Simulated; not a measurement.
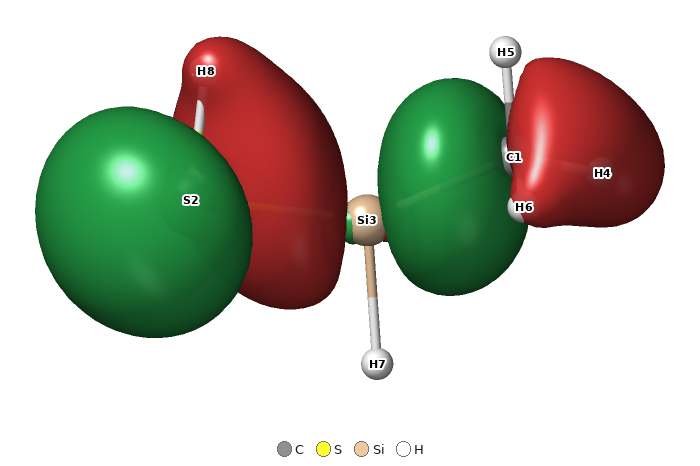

The picture shows: CH$_{5}$SSi (doublet). The HOMO−1 (β) at ±0.1 Å⁻³ᐟ² (green and red are the two phases), seen at a tilt.

Geometry: BLYP-D3(BJ)/def2-SVP.

Theory: isolated molecule in a Gaussian basis; Kohn-Sham density functional theory, functional PBE0.

Input

```
crystal:
  periodic: [false, false, false]
  atoms:
    - {symbol: C, position_ang: [-0.885959, -0.175348, 2.035105]}
    - {symbol: S, position_ang: [2.482971, -0.018623, 1.633195]}
    - {symbol: Si, position_ang: [0.521960, -0.472719, 0.776800]}
    - {symbol: H, position_ang: [-1.869714, -0.357497, 1.556093]}
    - {symbol: H, position_ang: [-0.794967, -0.853791, 2.906580]}
    - {symbol: H, position_ang: [-0.854407, 0.872823, 2.399473]}
    - {symbol: H, position_ang: [0.423398, 0.510356, -0.364431]}
    - {symbol: H, position_ang: [2.337624, -0.852778, 2.703951]}
basis:
  gaussian:
    orbitals: def2-TZVPD
output:
  forces: true
  orbitals: {seedname: orbitals}
magnetization:
  spin_polarized: true
  initial_magnetization: 1
hamiltonian:
  xc: pbe0
```

Launched as:

```sh
dft run input.yaml --threads 1 --pin off --max-ram 2610MiB --events-out events.jsonl --progress --plain --runs-dir runs
```

### What is the character of this orbital?

It lies mainly on S2 (about 50 %), C1 (about 20 %) and Si3 (about 20 %). Its energy is −8.98 eV.

Cost: the run behind this (8 atoms in its input) took 5.4 s on one thread of AMD EPYC 9R45 (Zen 5). The host was shared, so the time is rough. The program was a development build.
